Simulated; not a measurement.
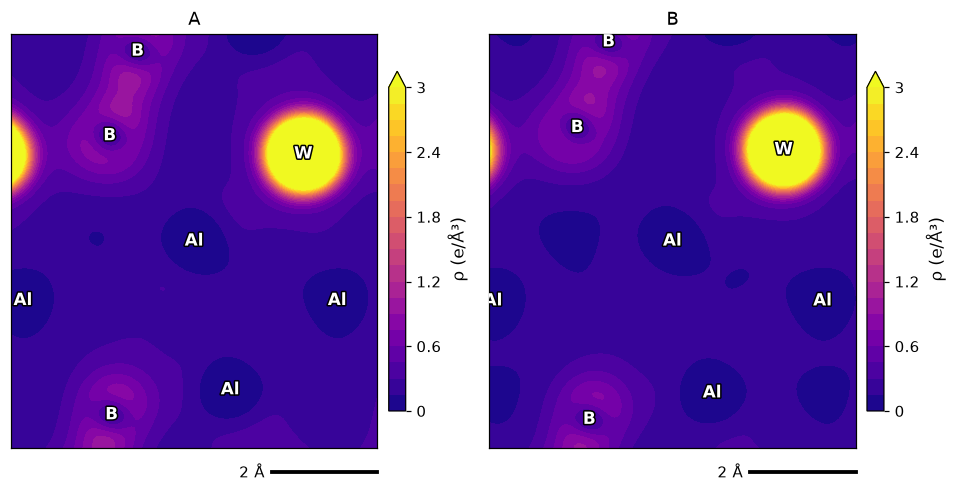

Al₃B₂W. The valence charge density (pseudo) of two cells that differ in size and shape, on the (11̄0) plane of each (indices in the axes of the calculation cell), at one length scale and on one colour scale; one has 10.7 and the other 12.1 Å³ an atom.

Theory: DFT PBE, scalar-relativistic, plane waves, PAW.

In a PAW calculation such maps are meaningful between the atoms, not at the nuclei.

Which is the denser cell? Describe the effect of the change.

Answer. Panel A is the smaller cell, by 12 % in volume. From the larger cell to the smaller, the shortest B–B contact goes from 1.73 to 1.69 Å, and the density at its midpoint from 0.87 to 0.94 e/Å³; the pressure goes from 0.0 to 27 GPa.

Of two timed runs behind this (inputs of 6 atoms), the shorter took 54 s of wall time and the longer 2.6 min, on 1 to 3 threads of Arm Neoverse V2. The hosts were shared, and the program was a development build.
